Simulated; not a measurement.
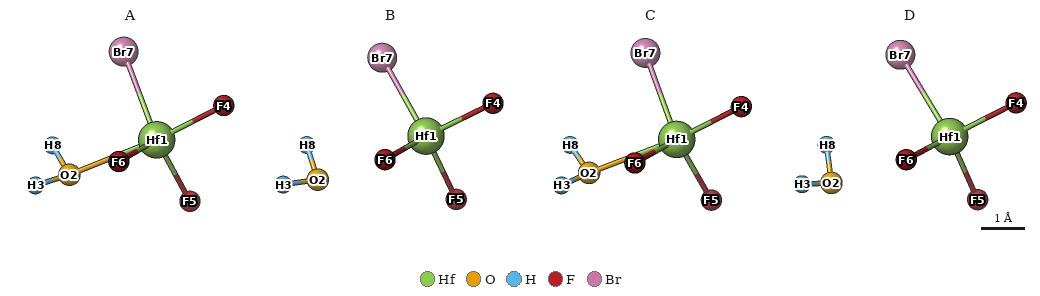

4 geometries from one relaxation of HfH$_{2}$OBrF$_{3}$, in shuffled order. The picture is a ball-and-stick view, seen at a tilt.

The run was meant to prepare an end point of a later path (reaction) calculation, from a guessed geometry; whether the relaxed structure still is that end point isn't judged here.

Level of theory: RKS PBE-D4/def2-SVP. Settings: no spin polarisation; force threshold 0.03 eV/Å; at most 50 steps.

Order the frames from highest to lowest energy.

D, B, A, C. They are steps 0, 1, 3, 8, at +0.602 eV, +0.418 eV, +0.065 eV relative to the last. The energy falls by 0.602 eV in 7 accepted moves (8 points after the start). Largest force component: 1.2 eV/Å at the start, 0.025 eV/Å at the end. The line search rejected the trial step at point 6 of the run, counted from 0. The atom that moves furthest after the best rigid fit is O2 (0.54 Å). By element the largest moves are O 0.54 Å, H 0.51 Å, F 0.36 Å, Hf 0.35 Å, Br 0.17 Å. Near-neighbour distances that change, for instance: Hf1–O2 3.251 → 2.371 Å, Hf1–H3 3.694 → 2.925 Å, Hf1–H8 3.361 → 2.896 Å, Hf1–Br7 2.662 → 2.566 Å. New bonds form, among them: Hf1–O2 (3.25 → 2.37 Å). Bond angles that change, for instance: F6–Hf1–Br7 113.6° → 121.2°, F4–Hf1–Br7 105.3° → 98.9°, F4–Hf1–F6 104.5° → 98.6°. Cost: 20 s on 4 threads of Arm Neoverse V1, with other jobs on the host, peak memory 0.2 GiB.

Limits of the set-up: the start holds two separate molecules, 2.8 Å apart at their closest, whose relative position is a soft coordinate.
